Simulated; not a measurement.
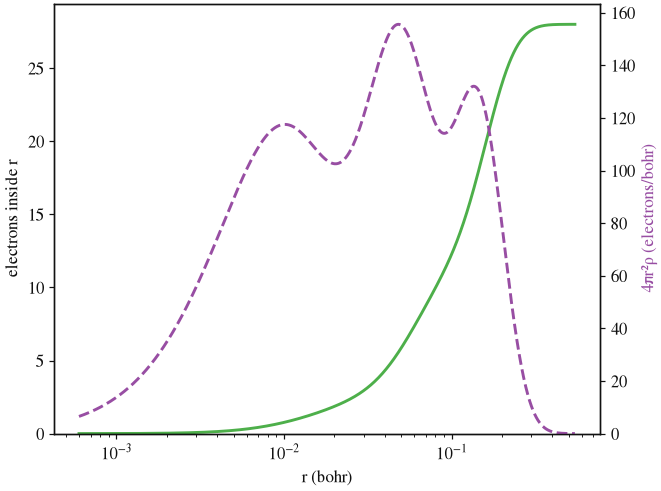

System: Po⁵⁶⁺ (Z = 84, 28 electrons), configuration [Ar] 3d10. All numbers are computed, not measured: scalar-relativistic Kohn-Sham, SCAN, spin-polarised, spherical densities, finite nucleus (the in-house radial solver).

The plot shows the number of electrons inside radius r (solid) and the radial density 4πr²ρ (dashed).

Q: Describe it and give its main numbers.

Answer: The count levels off at 28 electrons. Half of them lie within 0.114 bohr, 90 % within 0.218 bohr and 99 % within 0.313 bohr. The radial density has minima at 0.0203 and 0.0908 bohr, where the count stands at 1.9 and 11.2; these part the shells that the density resolves.

The run behind this took 0.13 s on one thread (processor not recorded).
